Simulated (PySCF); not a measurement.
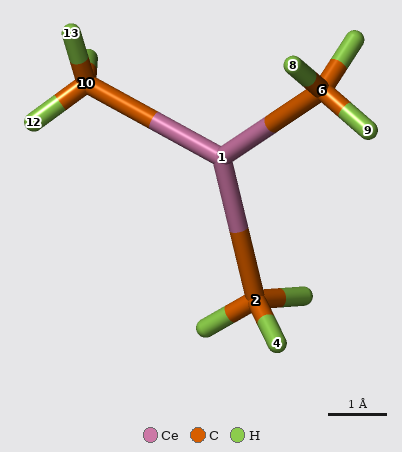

This is the input geometry for a relaxation of C$_{3}$H$_{9}$Ce (charge −1). Style: stick. Shown at a tilt.

The start is a saddle point found before, displaced along its imaginary mode.

Theory: RKS PBE0, Ce lcecp-0-SVP with ECP48, C def2-SVP, H def2-SVP; non-relativistic Hamiltonian with scalar-relativistic core potentials; density fitting in PySCF.

Input file:
```
mol = gto.M(atom='''
Ce     0.00000     0.00000    -0.00114
C      2.78841    -0.00644     0.00561
H      3.22773     0.29547    -1.00599
H      3.25399     0.72435     0.75030
H      3.25373    -1.01844     0.24159
C     -1.38863     2.41806     0.00561
H     -1.86975     2.64756    -1.00599
H     -2.25430     2.45586     0.75030
H     -0.74487     3.32703     0.24159
C     -1.39978    -2.41162     0.00561
H     -1.35798    -2.94303    -1.00599
H     -0.99969    -3.18022     0.75030
H     -2.50886    -2.30860     0.24159''',
    basis={'Ce': 'lcecp-0-SVP', 'C': 'def2-SVP', 'H': 'def2-SVP'},
    ecp={'Ce': 'lcecp-0-SVP'},
    charge=-1, spin=0)
mf = dft.RKS(mol, xc='PBE0')
mf.grids.atom_grid = (50, 194)  # f atoms: at least (60, 302), unpruned
mf = mf.density_fit()  # Ce AutoAux, C def2-universal-JKFIT, H def2-universal-JKFIT
mf.conv_tol = 1e-08; mf.max_cycle = 55
mf.kernel(dm0)
# quasi-Newton relaxation in Cartesian coordinates to a largest gradient under 0.00045 Eh/bohr, steps kept in the point group
```

Run as
```bash
OMP_NUM_THREADS=2 python run.py
```

Predict the outcome.

Answer. The energy falls by 10.1 kJ/mol in 4 geometry steps. The largest force component goes from 0.76 to 0.0059 eV/Å. The largest moves after the best rigid fit, 0.030 Å, are those of H3, H4, H7, H8, H11 and H12. By element the largest moves are H 0.030 Å, C 0.001 Å, Ce 0.001 Å. Near-neighbour distances that change, for instance: C10–H11 1.143 → 1.115 Å, C10–H12 1.143 → 1.114 Å.

Final geometry:

```xyz
13

Ce    0.0000    0.0000   -0.0002
C     2.7893   -0.0056    0.0050
H     3.2281    0.2866   -0.9776
H     3.2530    0.7032    0.7290
H     3.2565   -0.9902    0.2348
C    -1.3898    2.4184    0.0050
H    -1.8623    2.6523   -0.9776
H    -2.2355    2.4656    0.7290
H    -0.7707    3.3153    0.2348
C    -1.3995   -2.4128    0.0050
H    -1.3658   -2.9389   -0.9776
H    -1.0176   -3.1688    0.7290
H    -2.4858   -2.3251    0.2348
```

Limits of the set-up: the basis has no diffuse functions, which an anion needs.

Run time: the PySCF run behind this (13 atoms in its input) needed 26 s on 2 threads of Intel Xeon Platinum 8488C (Sapphire Rapids). The host was shared, so the time is rough.
